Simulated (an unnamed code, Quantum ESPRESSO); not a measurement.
# honeycomb GaN, 2 layers, AB stacking in a field-effect set-up, part 3 of 8

Aim: where the induced charge goes and how the bands change when honeycomb GaN, 2 layers, AB stacking is doped by a gate.

Quantum ESPRESSO 7.5; plane-wave DFT, PBE, GBRV ultrasoft pseudopotentials; geometry by the unnamed code with PAW datasets.

So far. Step 3 (Ground state: neutral sheet, no gate): The run needed 25 iterations to bring the estimated error under 1e-07 Ry.

## Step 6: Bands along a path: neutral sheet, no gate

The density is frozen and the levels are solved along a path.

File g0.bands.in:

```
&control
  prefix = 'g0.bands'
  outdir = './out'
  pseudo_dir = './pseudo'
  calculation = 'bands'
  tefield = .true.
  dipfield = .true.
/
&system
  ibrav = 0
  nat = 4
  ntyp = 2
  ecutwfc = 40
  ecutrho = 200
  occupations = 'smearing'
  smearing = 'fd'
  degauss = 0.004
  edir = 3
  emaxpos = 0.217249
  eopreg = 0.01
  eamp = 0.0
  nbnd = 30
/
&electrons
  conv_thr = 1e-07
  mixing_beta = 0.4
  electron_maxstep = 120
  mixing_mode = 'local-TF'
/
ATOMIC_SPECIES
  N   14.0070  n_pbe_v1.2.uspp.F.UPF
  Ga  69.7230  ga_pbe_v1.4.uspp.F.UPF
CELL_PARAMETERS angstrom
  3.21155190208782 0.00000000000000 0.00000000000000
  -1.60577595104391 2.78128553278028 -0.00000000000000
  0.00000000000000 -0.00000000000000 25.30000000000000
ATOMIC_POSITIONS crystal
  N   0.666666666667 0.333333333333 0.439235650233
  Ga  0.333333333333 0.666666666667 0.439753423041
  N   -0.000000000000 -0.000000000000 0.561232434302
  Ga  0.666666666667 0.333333333333 0.559778492424
K_POINTS crystal_b
4
  0.0000000000 0.0000000000 0.0000000000 14
  0.5000000000 0.0000000000 0.0000000000 14
  0.3333333333 0.3333333333 0.0000000000 14
  0.0000000000 0.0000000000 0.0000000000 1
```

Started as:

```
> cp -r out/g0.save out/g0.bands.save
> cp out/g0.xml out/g0.bands.xml
> OMP_NUM_THREADS=1 mpirun -n 4 pw.x -nk 4 -in g0.bands.in > g0.bands.out
```

What it wrote:

```text
[banner, memory and clock lines left out]
Program PWSCF v.7.5 starts

          URL

     Presently no symmetry can be used with electric field

     Atomic positions and unit cell read from directory:
     ./out/g0.bands.save/

     G-vector sticks info

     bravais-lattice index     =            0
     lattice parameter (alat)  =       6.0690  a.u.
     unit-cell volume          =    1525.0274 (a.u.)^3
     number of atoms/cell      =            4
     number of atomic types    =            2
     number of electrons       =        48.00
     number of Kohn-Sham states=           30
     kinetic-energy cutoff     =      40.0000  Ry
     charge density cutoff     =     200.0000  Ry
     Exchange-correlation=  SLA  PW   PBX  PBC
                           (   1   4   3   4   0   0   0)

     celldm(1)=   6.068954  celldm(2)=   0.000000  celldm(3)=   0.000000
     celldm(4)=   0.000000  celldm(5)=   0.000000  celldm(6)=   0.000000

     crystal axes: (cart. coord. in units of alat)
               a(1) = (   1.000000   0.000000   0.000000 )
               a(2) = (  -0.500000   0.866025  -0.000000 )
               a(3) = (   0.000000  -0.000000   7.877811 )

     reciprocal axes: (cart. coord. in units 2 pi/alat)
               b(1) = (  1.000000  0.577350  0.000000 )
               b(2) = ( -0.000000  1.154701  0.000000 )
               b(3) = ( -0.000000  0.000000  0.126939 )

     PseudoPot. # 1 for N  read from file:
     ./pseudo/n_pbe_v1.2.uspp.F.UPF
     Pseudo is Ultrasoft + core correction, Zval =  5.0
     Generated by new atomic code, or converted to UPF format
     Using radial grid of  729 points,  4 beta functions with:
                l(1) =   0
                l(2) =   0
                l(3) =   1
                l(4) =   1
     Q(r) pseudized with  8 coefficients,  rinner =    0.900   0.900   0.900

     PseudoPot. # 2 for Ga read from file:
     ./pseudo/ga_pbe_v1.4.uspp.F.UPF
     Pseudo is Ultrasoft + core correction, Zval = 19.0
     Generated by new atomic code, or converted to UPF format
     Using radial grid of  871 points,  6 beta functions with:
                l(1) =   0
                l(2) =   0
                l(3) =   1
                l(4) =   1
                l(5) =   2
                l(6) =   2
     Q(r) pseudized with  8 coefficients,  rinner =    1.250   1.250   1.250
                                                       1.250   1.250

     atomic species   valence    mass     pseudopotential
     N                 5.00    14.00700     N ( 1.00)
     Ga               19.00    69.72300     Ga( 1.00)

     No symmetry found

   Cartesian axes

     site n.     atom                  positions (alat units)
         1        N      tau(   1) = (   0.5000000   0.2886751   3.4602156  )
         2        Ga     tau(   2) = (  -0.0000000   0.5773503   3.4642945  )
         3        N      tau(   3) = (   0.0000000  -0.0000000   4.4212832  )
         4        Ga     tau(   4) = (   0.5000000   0.2886751   4.4098294  )

     number of k points=    43  Fermi-Dirac smearing, width (Ry)=  0.0040
                       cart. coord. in units 2pi/alat
        k(    1) = (   0.0000000   0.0000000   0.0000000), wk =   0.0465116
        k(    2) = (   0.0357143   0.0206197   0.0000000), wk =   0.0465116
        k(    3) = (   0.0714286   0.0412393   0.0000000), wk =   0.0465116
        k(    4) = (   0.1071429   0.0618590   0.0000000), wk =   0.0465116
        k(    5) = (   0.1428571   0.0824786   0.0000000), wk =   0.0465116
        k(    6) = (   0.1785714   0.1030983   0.0000000), wk =   0.0465116
        k(    7) = (   0.2142857   0.1237179   0.0000000), wk =   0.0465116
        k(    8) = (   0.2500000   0.1443376   0.0000000), wk =   0.0465116
        k(    9) = (   0.2857143   0.1649572   0.0000000), wk =   0.0465116
        k(   10) = (   0.3214286   0.1855769   0.0000000), wk =   0.0465116
        k(   11) = (   0.3571429   0.2061965   0.0000000), wk =   0.0465116
        k(   12) = (   0.3928571   0.2268162   0.0000000), wk =   0.0465116
        k(   13) = (   0.4285714   0.2474358   0.0000000), wk =   0.0465116
        k(   14) = (   0.4642857   0.2680555   0.0000000), wk =   0.0465116
        k(   15) = (   0.5000000   0.2886751   0.0000000), wk =   0.0465116
        k(   16) = (   0.4880952   0.3092948   0.0000000), wk =   0.0465116
        k(   17) = (   0.4761905   0.3299144   0.0000000), wk =   0.0465116
        k(   18) = (   0.4642857   0.3505341   0.0000000), wk =   0.0465116
        k(   19) = (   0.4523810   0.3711537   0.0000000), wk =   0.0465116
        k(   20) = (   0.4404762   0.3917734   0.0000000), wk =   0.0465116
        k(   21) = (   0.4285714   0.4123930   0.0000000), wk =   0.0465116
        k(   22) = (   0.4166667   0.4330127   0.0000000), wk =   0.0465116
        k(   23) = (   0.4047619   0.4536324   0.0000000), wk =   0.0465116
        k(   24) = (   0.3928571   0.4742520   0.0000000), wk =   0.0465116
        k(   25) = (   0.3809524   0.4948717   0.0000000), wk =   0.0465116
        k(   26) = (   0.3690476   0.5154913   0.0000000), wk =   0.0465116
        k(   27) = (   0.3571429   0.5361110   0.0000000), wk =   0.0465116
        k(   28) = (   0.3452381   0.5567306   0.0000000), wk =   0.0465116
        k(   29) = (   0.3333333   0.5773503   0.0000000), wk =   0.0465116
        k(   30) = (   0.3095238   0.5361110   0.0000000), wk =   0.0465116
        k(   31) = (   0.2857143   0.4948717   0.0000000), wk =   0.0465116
        k(   32) = (   0.2619048   0.4536324   0.0000000), wk =   0.0465116
        k(   33) = (   0.2380952   0.4123930   0.0000000), wk =   0.0465116
        k(   34) = (   0.2142857   0.3711537   0.0000000), wk =   0.0465116
        k(   35) = (   0.1904762   0.3299144   0.0000000), wk =   0.0465116
        k(   36) = (   0.1666667   0.2886751   0.0000000), wk =   0.0465116
        k(   37) = (   0.1428571   0.2474358   0.0000000), wk =   0.0465116
        k(   38) = (   0.1190476   0.2061965   0.0000000), wk =   0.0465116
        k(   39) = (   0.0952381   0.1649572   0.0000000), wk =   0.0465116
        k(   40) = (   0.0714286   0.1237179   0.0000000), wk =   0.0465116
        k(   41) = (   0.0476190   0.0824786   0.0000000), wk =   0.0465116
        k(   42) = (   0.0238095   0.0412393   0.0000000), wk =   0.0465116
        k(   43) = (   0.0000000   0.0000000   0.0000000), wk =   0.0465116

     Dense  grid:    72965 G-vectors     FFT dimensions: (  27,  27, 216)

     Smooth grid:    52009 G-vectors     FFT dimensions: (  25,  25, 200)

     The potential is recalculated from file :
     ./out/g0.bands.save/charge-density

     negative rho (up, down):  5.960E-04 0.000E+00

[...]
1.9075   2.9349   3.8586   4.1273   6.0699   6.8705

          k = 0.4286 0.4124 0.0000 (  6524 PWs)   bands (ev):

   -95.3853 -95.1860 -95.1850 -94.8262 -94.6383 -94.6373 -17.1883 -16.6389
   -15.8165 -15.7627 -15.6756 -15.6468 -15.2602 -15.2105 -15.1273 -15.1005
   -13.7414 -13.1913  -8.5662  -7.9975  -5.5442  -4.9785  -3.0369  -2.2662
     1.9710   3.0390   4.0057   4.3169   6.1075   6.8775

          k = 0.4167 0.4330 0.0000 (  6540 PWs)   bands (ev):

   -95.3853 -95.1860 -95.1852 -94.8262 -94.6382 -94.6374 -17.1788 -16.6294
   -15.8224 -15.7608 -15.6793 -15.6476 -15.2659 -15.2086 -15.1308 -15.1017
   -13.7031 -13.1530  -8.5128  -7.9460  -5.7775  -5.2138  -2.9939  -2.2373
     2.0318   3.1222   4.1511   4.5312   6.1581   6.8787

          k = 0.4048 0.4536 0.0000 (  6548 PWs)   bands (ev):

   -95.3853 -95.1860 -95.1853 -94.8262 -94.6382 -94.6375 -17.1693 -16.6198
   -15.8275 -15.7588 -15.6832 -15.6485 -15.2708 -15.2065 -15.1345 -15.1030
   -13.6634 -13.1132  -8.4543  -7.8898  -6.0104  -5.4497  -2.9482  -2.2079
     2.0877   3.1818   4.2887   4.7499   6.2233   6.8772

          k = 0.3929 0.4743 0.0000 (  6570 PWs)   bands (ev):

   -95.3854 -95.1860 -95.1854 -94.8262 -94.6382 -94.6377 -17.1603 -16.6108
   -15.8315 -15.7569 -15.6869 -15.6494 -15.2746 -15.2044 -15.1383 -15.1044
   -13.6238 -13.0737  -8.3930  -7.8315  -6.2331  -5.6771  -2.9013  -2.1797
     2.1369   3.2200   4.4089   4.9565   6.3004   6.8778

          k = 0.3810 0.4949 0.0000 (  6570 PWs)   bands (ev):

   -95.3854 -95.1859 -95.1855 -94.8262 -94.6382 -94.6377 -17.1522 -16.6027
   -15.8344 -15.7550 -15.6905 -15.6504 -15.2772 -15.2024 -15.1419 -15.1057
   -13.5865 -13.0365  -8.3322  -7.7745  -6.4356  -5.8860  -2.8556  -2.1541
     2.1773   3.2409   4.5050   5.1383   6.3790   6.8870

          k = 0.3690 0.5155 0.0000 (  6572 PWs)   bands (ev):

   -95.3854 -95.1859 -95.1855 -94.8262 -94.6381 -94.6378 -17.1454 -16.5959
   -15.8361 -15.7535 -15.6935 -15.6513 -15.2786 -15.2006 -15.1450 -15.1070
   -13.5534 -13.0038  -8.2768  -7.7236  -6.6072  -6.0660  -2.8135  -2.1327
     2.2071   3.2496   4.5754   5.2856   6.4417   6.9137

          k = 0.3571 0.5361 0.0000 (  6580 PWs)   bands (ev):

   -95.3854 -95.1859 -95.1856 -94.8263 -94.6381 -94.6379 -17.1403 -16.5908
   -15.8369 -15.7523 -15.6959 -15.6521 -15.2791 -15.1993 -15.1475 -15.1080
   -13.5270 -12.9777  -8.2330  -7.6844  -6.7372  -6.2054  -2.7784  -2.1168
     2.2258   3.2515   4.6221   5.3927   6.4751   6.9623

          k = 0.3452 0.5567 0.0000 (  6582 PWs)   bands (ev):

   -95.3854 -95.1858 -95.1857 -94.8263 -94.6381 -94.6379 -17.1371 -16.5876
   -15.8370 -15.7516 -15.6973 -15.6525 -15.2791 -15.1985 -15.1490 -15.1086
   -13.5095 -12.9605  -8.2063  -7.6612  -6.8173  -6.2930  -2.7541  -2.1071
     2.2343   3.2509   4.6483   5.4569   6.4841   7.0179

          k = 0.3333 0.5774 0.0000 (  6582 PWs)   bands (ev):

   -95.3854 -95.1858 -95.1857 -94.8263 -94.6380 -94.6380 -17.1360 -16.5865
   -15.8370 -15.7513 -15.6978 -15.6527 -15.2790 -15.1982 -15.1495 -15.1088
   -13.5032 -12.9544  -8.1984  -7.6543  -6.8438  -6.3223  -2.7450  -2.1039
     2.2361   3.2505   4.6566   5.4780   6.4843   7.0460

          k = 0.3095 0.5361 0.0000 (  6576 PWs)   bands (ev):

   -95.3854 -95.1858 -95.1856 -94.8263 -94.6381 -94.6379 -17.1406 -16.5910
   -15.8380 -15.7519 -15.6961 -15.6522 -15.2803 -15.1989 -15.1476 -15.1081
   -13.5318 -12.9819  -8.2095  -7.6655  -6.7480  -6.2202  -2.7895  -2.1157
     2.2406   3.2508   4.6247   5.4006   6.4848   6.9332

          k = 0.2857 0.4949 0.0000 (  6574 PWs)   bands (ev):

   -95.3854 -95.1859 -95.1856 -94.8262 -94.6381 -94.6378 -17.1547 -16.6052
   -15.8425 -15.7524 -15.6916 -15.6522 -15.2859 -15.1998 -15.1431 -15.1072
   -13.6221 -13.0678  -8.1814  -7.6437  -6.5043  -5.9693  -2.9343  -2.1515
     2.2808   3.2442   4.5202   5.2114   6.3954   6.8129

          k = 0.2619 0.4536 0.0000 (  6566 PWs)   bands (ev):

   -95.3854 -95.1859 -95.1854 -94.8262 -94.6381 -94.6377 -17.1790 -16.6293
   -15.8515 -15.7514 -15.6856 -15.6555 -15.2964 -15.1991 -15.1375 -15.1090
   -13.7698 -13.2069  -8.0547  -7.5273  -6.1717  -5.6334  -3.1721  -2.2204
     2.3782   3.2177   4.3052   5.0200   6.1618   6.7126

          k = 0.2381 0.4124 0.0000 (  6544 PWs)   bands (ev):

   -95.3854 -95.1858 -95.1853 -94.8262 -94.6380 -94.6375 -17.2143 -16.6644
   -15.8646 -15.7477 -15.6793 -15.6655 -15.3112 -15.1959 -15.1337 -15.1155
   -13.9574 -13.3828  -7.8134  -7.2964  -5.7871  -5.2474  -3.4753  -2.3325
     2.5273   3.1454   3.9847   4.9091   5.8470   6.3520

          k = 0.2143 0.3712 0.0000 (  6508 PWs)   bands (ev):

   -95.3853 -95.1856 -95.1851 -94.8262 -94.6378 -94.6373 -17.2617 -16.7115
   -15.8802 -15.7409 -15.6856 -15.6723 -15.3286 -15.1896 -15.1436 -15.1183
   -14.1611 -13.5736  -7.4654  -6.9580  -5.3738  -4.8330  -3.8120  -2.4878
     2.6992   2.9705   3.6661   4.8666   5.4333   5.7963

          k = 0.1905 0.3299 0.0000 (  6504 PWs)   bands (ev):

   -95.3854 -95.1855 -95.1850 -94.8262 -94.6377 -94.6372 -17.3220 -16.7715
   -15.8969 -15.7312 -15.7150 -15.6665 -15.3469 -15.1810 -15.1709 -15.1142
   -14.3584 -13.7589  -7.0268  -6.5307  -4.9508  -4.4080  -4.1528  -2.6762
     2.6482   2.8389   3.4488   4.8410   4.9810   5.2859

          k = 0.1667 0.2887 0.0000 (  6496 PWs)   bands (ev):

   -95.3854 -95.1853 -95.1849 -94.8263 -94.6375 -94.6371 -17.3951 -16.8439
   -15.9130 -15.7532 -15.7189 -15.6613 -15.3646 -15.2096 -15.1684 -15.1093
   -14.5332 -13.9239  -6.5173  -6.0406  -4.5634  -4.4417  -3.9880  -2.8821
     2.2450   2.8174   3.3723   4.5345   4.6811   4.9519

          k = 0.1429 0.2474 0.0000 (  6502 PWs)   bands (ev):

   -95.3854 -95.1852 -95.1848 -94.8263 -94.6374 -94.6370 -17.4785 -16.9265
   -15.9271 -15.7962 -15.7049 -15.6567 -15.3801 -15.2528 -15.1549 -15.1049
   -14.6779 -14.0615  -5.9612  -5.5427  -4.7230  -4.1264  -3.5906  -3.0886
     1.8132   2.6207   3.3586   4.1696   4.2959   4.7665

          k = 0.1190 0.2062 0.0000 (  6476 PWs)   bands (ev):

   -95.3854 -95.1850 -95.1847 -94.8262 -94.6372 -94.6369 -17.5672 -17.0141
   -15.9383 -15.8394 -15.6902 -15.6528 -15.3926 -15.2964 -15.1405 -15.1011
   -14.7915 -14.1704  -5.4714  -5.2122  -4.6248  -3.7699  -3.2783  -3.2305
     1.3764   2.3448   3.2473   3.8539   3.9646   4.5382

          k = 0.0952 0.1650 0.0000 (  6476 PWs)   bands (ev):

   -95.3854 -95.1849 -95.1846 -94.8262 -94.6371 -94.6369 -17.6543 -17.0999
   -15.9460 -15.8786 -15.6759 -15.6498 -15.4015 -15.3359 -15.1263 -15.0981
   -14.8772 -14.2533  -5.5095  -4.6971  -4.1320  -3.4626  -3.4242  -2.9221
     0.9400   2.0316   3.0360   3.5490   3.7301   4.2892

          k = 0.0714 0.1237 0.0000 (  6488 PWs)   bands (ev):

   -95.3854 -95.1848 -95.1846 -94.8263 -94.6370 -94.6368 -17.7319 -17.1762
   -15.9507 -15.9109 -15.6632 -15.6474 -15.4071 -15.3684 -15.1134 -15.0958
   -14.9396 -14.3137  -5.6657  -4.1470  -3.6950  -3.3797  -3.2136  -2.6749
     0.5066   1.6954   2.8103   3.2956   3.5405   4.0708

          k = 0.0476 0.0825 0.0000 (  6481 PWs)   bands (ev):

   -95.3855 -95.1847 -95.1845 -94.8263 -94.6369 -94.6368 -17.7930 -17.2363
   -15.9530 -15.9347 -15.6532 -15.6458 -15.4100 -15.3923 -15.1028 -15.0942
   -14.9822 -14.3548  -5.7939  -3.8875  -3.4189  -3.0484  -2.9182  -2.4956
     0.0911   1.3614   2.6269   3.1115   3.3950   3.9082

          k = 0.0238 0.0412 0.0000 (  6447 PWs)   bands (ev):

   -95.3854 -95.1845 -95.1845 -94.8263 -94.6367 -94.6367 -17.8320 -17.2745
   -15.9539 -15.9492 -15.6468 -15.6449 -15.4113 -15.4068 -15.0956 -15.0932
   -15.0074 -14.3786  -5.8745  -3.8925  -3.0521  -2.9345  -2.5179  -2.3875
    -0.2530   1.0923   2.5112   3.0006   3.3039   3.8090

          k = 0.0000 0.0000 0.0000 (  6433 PWs)   bands (ev):

   -95.3855 -95.1844 -95.1844 -94.8263 -94.6366 -94.6366 -17.8454 -17.2876
   -15.9540 -15.9540 -15.6446 -15.6446 -15.4116 -15.4116 -15.0929 -15.0929
   -15.0159 -14.3864  -5.9019  -3.9047  -2.8978  -2.8978  -2.3516  -2.3516
    -0.4004   0.9843   2.4719   2.9636   3.2729   3.7757

     XML data file, pseudopotentials, collected wavefunctions

[key lines of the parts left out:]
Dipole field         -0.0005 Ry au,
```

This step gave:

| Item | Value |
| --- | --- |
| valence top, on the run's zero | -2.104 eV |
| conduction bottom, on the run's zero | -0.4004 eV |
| gap by band count | 1.704 eV |

Band numbers count within the set of bands kept for display. The electronic bands at the labelled points (eV, zero at the highest filled level of the SCF mesh; v1 is the highest filled band, c1 the lowest empty one):

```tsv
point	v4	v3	v2	v1	c1	c2	c3	c4
Γ	-0.79	-0.79	-0.24	-0.24	1.71	3.09	4.58	5.07
M	-2.59	-2.02	-1.07	-0.26	3.80	4.63	5.48	5.88
K	-4.74	-4.22	-0.64	0.00	4.34	5.36	6.76	7.58
Γ	-0.79	-0.79	-0.24	-0.24	1.71	3.09	4.58	5.07
```

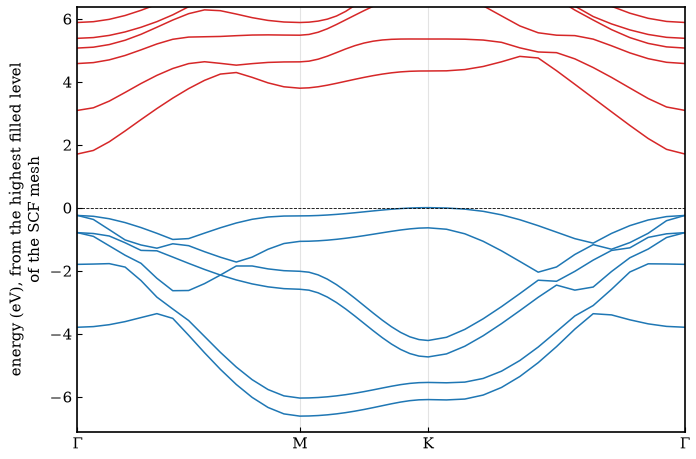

Electronic bands along the path; lines of filled and empty bands in two colours.

Along this path the valence top lies at K and the conduction bottom at Γ.

[end of part 3 of 8]

[Logs are printed without paths, hosts, clocks, repeated set-up lines and the standing remarks that a program may print on its own settings, such as how far it seeks lower states.]

[Hosts, paths, dates, database ids (printed as entryN), source tags and the programs' standing remarks are cut or masked in the printed files.]

[Maps of the electrostatic potential energy from the unnamed code leave out the sawtooth potential of an applied field or a dipole correction, so their vacuum need not be flat; planar profiles and work functions include it.]
